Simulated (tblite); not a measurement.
# GFN2-xTB run of CH6BOSb (SMILES C[B](O)[SbH2])

Aim: the energy difference between two shapes of CH6BOSb at GFN2-xTB, from 2 runs. The job is set up through a Python script.

The calculation is run with tblite 0.8.0.

6 further runs of the same task are left out: 6 set aside as unsound or not needed.

**1. The system as given**

The species is CH6BOSb (10 atoms), meant as a singlet with charge 0. As SMILES, `C[B](O)[SbH2]`. The shape comes from a force field and isn't a relaxed structure. This is one conformer, not always the lowest.

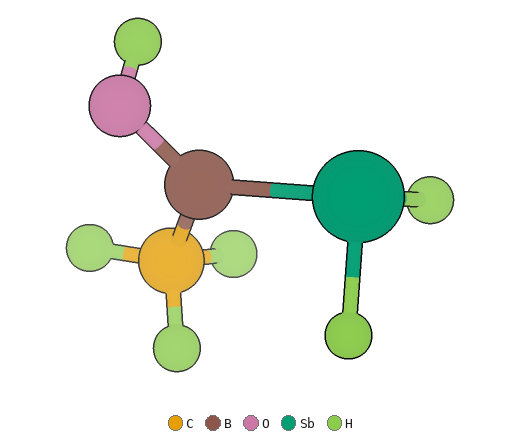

The structure, seen from a chosen angle (carbon amber, boron brown, oxygen pink, antimony teal, hydrogen green).

**2. Energy and one-electron properties at GFN2-xTB**

File script.py:

```python
import json
import numpy as np
from tblite.interface import Calculator

symbols = ["C", "B", "O", "Sb", "H", "H", "H", "H", "H", "H"]
numbers = np.array([6, 5, 8, 51, 1, 1, 1, 1, 1, 1])
positions = np.array([  # bohr
    [-1.582079, -0.113384, -1.569418],
    [0.658192, -1.015539, 0.006236],
    [1.392161, -3.646605, -0.182359],
    [2.912068, 1.683368, 2.499919],
    [-2.476108, -1.616094, -2.752008],
    [-3.140536, 0.748521, -0.296120],
    [-0.992484, 1.502521, -2.875029],
    [0.563138, -4.482619, 1.182213],
    [-0.060660, 2.882966, 3.847293],
    [2.883155, 3.960299, 0.144753],
])

tb = Calculator("GFN2-xTB", numbers, positions, charge=0, uhf=0)
tb.set("verbosity", 0)
tb.add("bond-orders")
tb.add("molecular-multipoles")
res = tb.singlepoint()

thr = 0.3
print(f"Energy: {res.get('energy') * 627.5095:.8f} kcal/mol")
eps = np.atleast_2d(res.get("orbital-energies")) * 27.211386
occ = np.atleast_2d(res.get("orbital-occupations"))
filled = occ.sum(axis=0) if eps.shape[0] == 1 else occ[0]
homo = np.nonzero(filled > 0.5)[0].max()
print(f"HOMO {eps[0, homo]:.4f} eV")
if homo + 1 < eps.shape[1]:
    print(f"LUMO {eps[0, homo + 1]:.4f} eV, gap {eps[0, homo + 1] - eps[0, homo]:.4f} eV")
mu = res.get("dipole") * 2.541746
print(f"|mu|: {np.linalg.norm(mu):.4f} D, components " + " ".join(f"{c:.4f}" for c in mu))
q = res.get("charges")
print("atom     charge    atomic energy/Eh")
for i, (s, e) in enumerate(zip(symbols, res.get("energies"))):
    print(f"{s:<2}{i + 1:<3} {q[i]:9.4f} {e:14.6f}")
bo = res.get("bond-orders")
bo = bo[..., 0] if bo.ndim == 3 else bo
print("Bond orders above {}:".format(thr))
for i in range(len(symbols)):
    for k in range(i):
        if bo[i, k] > thr:
            print(f"  {symbols[k]}{k + 1}-{symbols[i]}{i + 1}  {bo[i, k]:.3f}")
print("traceless quadrupole (xx xy yy xz yz zz, e bohr^2):", np.round(res.get("quadrupole"), 4))
out = {k: np.asarray(res.get(k)).tolist() for k in ("energy", "gradient", "charges", "dipole", "orbital-energies", "orbital-occupations", "bond-orders", "energies", "quadrupole")}
out.update(symbols=symbols, positions=(positions * 0.529177210903).tolist())
json.dump(out, open("results.json", "w"))
```

The run is started by

```
python script.py
```

What it wrote:

```text
Energy: -7955.41271219 kcal/mol
HOMO -9.4249 eV
LUMO -6.9516 eV, gap 2.4733 eV
|mu|: 2.0702 D, components -1.1560 -1.7112 0.1450
atom     charge    atomic energy/Eh
C 1     -0.1881      -2.176151
B 2      0.3244      -1.202221
O 3     -0.5184      -4.165693
Sb4      0.1717      -2.303529
H 5      0.0465      -0.489427
H 6      0.0516      -0.484576
H 7      0.0560      -0.484055
H 8      0.3025      -0.425313
H 9     -0.1455      -0.480808
H 10    -0.1008      -0.465985
Bond orders above 0.3:
  C1-B2  1.086
  B2-O3  1.076
  B2-Sb4  0.870
  C1-H5  0.977
  C1-H6  0.946
  C1-H7  0.948
  O3-H8  0.865
  Sb4-H9  0.928
  Sb4-H10  0.939
traceless quadrupole (xx xy yy xz yz zz, e bohr^2): [  1.3078   1.8311  -2.0288  -0.171  -15.0618   0.721 ]
```

Wall time 0.14 s (1 thread of Intel Xeon Platinum 8488C (Sapphire Rapids), shared host).

Atomic charges (e):

| atom | Mulliken |
| --- | --- |
| C1 | -0.188 |
| B2 | +0.324 |
| O3 | -0.518 |
| Sb4 | +0.172 |
| H5 | +0.046 |
| H6 | +0.052 |
| H7 | +0.056 |
| H8 | +0.303 |
| H9 | -0.146 |
| H10 | -0.101 |

**3. The distorted shape, same level**

File molecule.sdf:

```

     RDKit          3D

 10  9  0  0  0  0  0  0  0  0999 V2000
   -0.8704   -0.0400   -0.8456 C   0  0  0  0  0  0  0  0  0  0  0  0
    0.3451   -0.5131    0.0020 B   0  0  0  0  0  0  0  0  0  0  0  0
    0.7528   -1.9190   -0.0625 O   0  0  0  0  0  0  0  0  0  0  0  0
    1.5467    0.8874    1.3366 Sb  0  0  0  0  0  3  0  0  0  0  0  0
   -1.2767   -0.8329   -1.4528 H   0  0  0  0  0  0  0  0  0  0  0  0
   -1.6545    0.3672   -0.1635 H   0  0  0  0  0  0  0  0  0  0  0  0
   -0.5094    0.8098   -1.5346 H   0  0  0  0  0  0  0  0  0  0  0  0
    0.2937   -2.3600    0.6526 H   0  0  0  0  0  0  0  0  0  0  0  0
   -0.0546    1.5240    2.0490 H   0  0  0  0  0  0  0  0  0  0  0  0
    1.4861    2.0430    0.0692 H   0  0  0  0  0  0  0  0  0  0  0  0
  2  1  1  0
  3  2  1  0
  4  2  1  0
  5  1  1  0
  6  1  1  0
  7  1  1  0
  8  3  1  0
  9  4  1  0
 10  4  1  0
M  END
$$$$
```

File run.py:

```python
# GFN2-xTB single point with population analysis
import json
import numpy as np
from tblite.interface import Calculator
from rdkit import Chem

mol = Chem.MolFromMolFile("molecule.sdf", removeHs=False, sanitize=False)
symbols = [a.GetSymbol() for a in mol.GetAtoms()]
numbers = np.array([a.GetAtomicNum() for a in mol.GetAtoms()])
positions = mol.GetConformer().GetPositions() / 0.5291772

calc = Calculator("GFN2-xTB", numbers, positions, charge=0, uhf=0)
calc.set("max-iter", 100)
calc.set("mixer-damping", 0.8)
calc.add("bond-orders")
calc.add("molecular-multipoles")
sp = calc.singlepoint()

thr = 0.3
print(f"total energy: {sp.get('energy') * 2625.4996:.8f} kJ/mol")
eps = np.atleast_2d(sp.get("orbital-energies")) * 27.211386
occ = np.atleast_2d(sp.get("orbital-occupations"))
filled = occ.sum(axis=0) if eps.shape[0] == 1 else occ[0]
homo = np.nonzero(filled > 0.5)[0].max()
print(f"HOMO {eps[0, homo]:.4f} eV")
if homo + 1 < eps.shape[1]:
    print(f"LUMO {eps[0, homo + 1]:.4f} eV, gap {eps[0, homo + 1] - eps[0, homo]:.4f} eV")
mu = sp.get("dipole") * 2.541746
print(f"Dipole moment: {np.linalg.norm(mu):.4f} D, components " + " ".join(f"{c:.4f}" for c in mu))
q = sp.get("charges")
print("atom     charge    atomic energy/Eh")
for i, (s, e) in enumerate(zip(symbols, sp.get("energies"))):
    print(f"{s:<2}{i + 1:<3} {q[i]:9.4f} {e:14.6f}")
bo = sp.get("bond-orders")
bo = bo[..., 0] if bo.ndim == 3 else bo
print("Bond orders above {}:".format(thr))
for i in range(len(symbols)):
    for k in range(i):
        if bo[i, k] > thr:
            print(f"  {symbols[k]}{k + 1}-{symbols[i]}{i + 1}  {bo[i, k]:.3f}")
print("traceless quadrupole (xx xy yy xz yz zz, e bohr^2):", np.round(sp.get("quadrupole"), 4))
out = {k: np.asarray(sp.get(k)).tolist() for k in ("energy", "gradient", "charges", "dipole", "orbital-energies", "orbital-occupations", "bond-orders", "energies", "quadrupole")}
out.update(symbols=symbols, positions=(positions * 0.529177210903).tolist())
json.dump(out, open("results.json", "w"))
```

The run is started by

```
python run.py
```

What it wrote:

```text
------------------------------------------------------------
  cycle        total energy    energy error   density error
------------------------------------------------------------
      1     -12.51186006497  -1.2596526E+01   2.9079608E-01
      2     -11.90162127351   6.1023879E-01   3.9167914E-01
      3     -12.46483510860  -5.6321384E-01   2.2012331E-01
      4     -12.62208468151  -1.5724957E-01   1.4523836E-01
      5     -12.66751304515  -4.5428364E-02   8.7126780E-02
      6     -12.66449380376   3.0192414E-03   8.5968928E-02
      7     -12.67590455847  -1.1410755E-02   1.4273501E-02
      8     -12.67769610076  -1.7915423E-03   1.1700665E-02
      9     -12.67771591150  -1.9810739E-05   8.6099840E-03
     10     -12.67776480560  -4.8894104E-05   1.6091943E-03
     11     -12.67778247194  -1.7666337E-05   4.7896856E-04
     12     -12.67778295713  -4.8519402E-07   1.8318144E-04
     13     -12.67778318192  -2.2479022E-07   1.8436020E-05
------------------------------------------------------------

 total:                                   0.004 sec
total energy: -33285.51467302 kJ/mol
HOMO -9.4763 eV
LUMO -7.0041 eV, gap 2.4722 eV
Dipole moment: 1.9050 D, components -0.9731 -1.6344 0.1044
atom     charge    atomic energy/Eh
C 1     -0.1959      -2.179689
B 2      0.3241      -1.195004
O 3     -0.5225      -4.167577
Sb4      0.1773      -2.303280
H 5      0.0542      -0.488440
H 6      0.0580      -0.485423
H 7      0.0529      -0.485160
H 8      0.3005      -0.426370
H 9     -0.1526      -0.482940
H 10    -0.0960      -0.463900
Bond orders above 0.3:
  C1-B2  1.075
  B2-O3  1.067
  B2-Sb4  0.881
  C1-H5  0.978
  C1-H6  0.951
  C1-H7  0.950
  O3-H8  0.867
  Sb4-H9  0.927
  Sb4-H10  0.943
traceless quadrupole (xx xy yy xz yz zz, e bohr^2): [  1.5976   2.9397  -2.252    0.2004 -14.7229   0.6544]
```

Wall time 0.22 s (1 thread of Intel Xeon Platinum 8488C (Sapphire Rapids), shared host).

Atomic charges (e):

| atom | Mulliken |
| --- | --- |
| C1 | -0.196 |
| B2 | +0.324 |
| O3 | -0.523 |
| Sb4 | +0.177 |
| H5 | +0.054 |
| H6 | +0.058 |
| H7 | +0.053 |
| H8 | +0.301 |
| H9 | -0.153 |
| H10 | -0.096 |

**4. Results**

At GFN2-xTB:

| quantity | value |
| --- | --- |
| first shape: total energy | -12.67776 Eh |
| first shape: dipole moment | 2.07 D |
| first shape: HOMO energy | -9.42 eV |
| first shape: LUMO energy | -6.95 eV |
| first shape: HOMO–LUMO gap | 2.47 eV |
| first shape: largest force on an atom | 2.371 eV/Å |
| distorted shape: total energy | -12.67778 Eh |
| distorted shape: dipole moment | 1.91 D |
| distorted shape: HOMO energy | -9.48 eV |
| distorted shape: LUMO energy | -7.00 eV |
| distorted shape: HOMO–LUMO gap | 2.47 eV |
| distorted shape: largest force on an atom | 2.357 eV/Å |
| energy change with the atoms displaced | -0.001 eV |

**Reading.** With the atoms displaced the energy falls by 0.00 eV (0.1 kJ/mol). The first shape isn't relaxed at this level, so the change isn't measured from a minimum. The largest force (first shape) is 2.37 eV/Å: the shape isn't a stationary point for this species at this level.
